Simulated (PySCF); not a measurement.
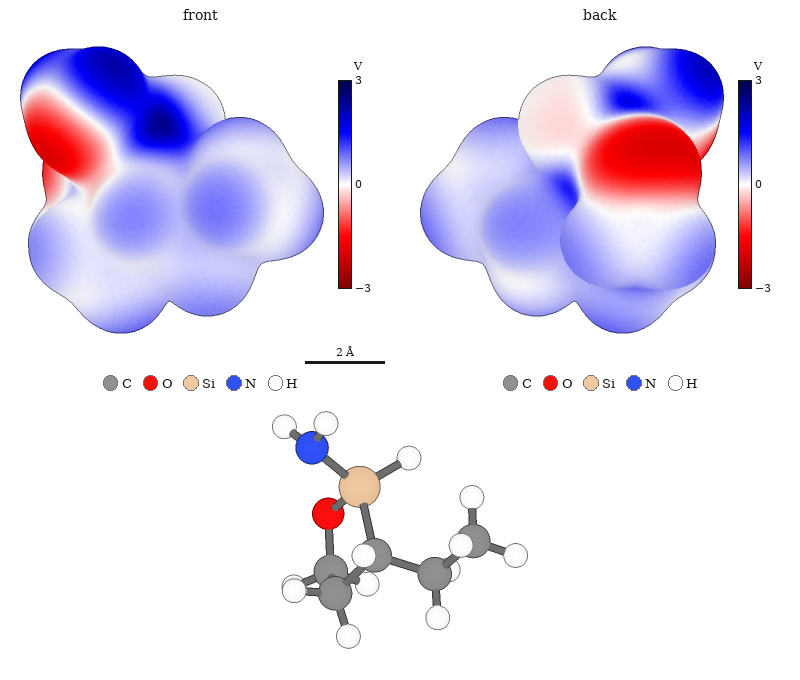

*C5H13NOSi. The molecular electrostatic potential painted on the density surface at 0.004 e/bohr³, seen from the front and from behind; red is negative and blue positive. The bare structure is drawn below in the same view.*

Geometry: GFN2-xTB.

These are results of PBE0/pcSseg-1, SCF density, gas phase, non-relativistic (PySCF), not measurements.

```xyz
21

C     2.2878    1.1813   -0.1819
C     1.6023   -0.1636    0.0189
C     0.2329   -0.0166    0.6800
C    -0.3749   -1.3768    1.0453
C    -1.1585   -1.8741   -0.1679
O    -1.8561   -0.7947   -0.7377
Si   -1.1182    0.6453   -0.4956
N    -2.2324    1.6761    0.3214
H     1.6869    1.8245   -0.8197
H     3.2637    1.0489   -0.6442
H     2.4252    1.6828    0.7739
H     1.4956   -0.6624   -0.9474
H     2.2410   -0.7956    0.6446
H     0.3599    0.5738    1.5894
H     0.3793   -2.1067    1.3442
H    -1.0765   -1.2425    1.8700
H    -1.8892   -2.6417    0.1017
H    -0.4786   -2.2910   -0.9202
H    -0.6117    1.1081   -1.7913
H    -3.1991    1.5949    0.0489
H    -1.9882    2.6469    0.4217
```

Which sites attract a positive test charge, and which a negative one?

Answer. A positive charge is drawn to the negative regions and a negative charge to the positive ones. The most negative region (about −1.9 V) lies over O6, the most positive (about +2.2 V) over Si7. O6 is a likely acceptor of a hydrogen bond.

How polar is the molecule by this calculation?

Answer. Its dipole moment is 1.17 D.

Cost: the PBE0/pcSseg-1 NMR shielding run behind this (21 atoms in its input) needed 82 s on one thread of Arm Neoverse N1, with a peak memory of 1 GiB. The host was shared with other jobs, which can slow a run.
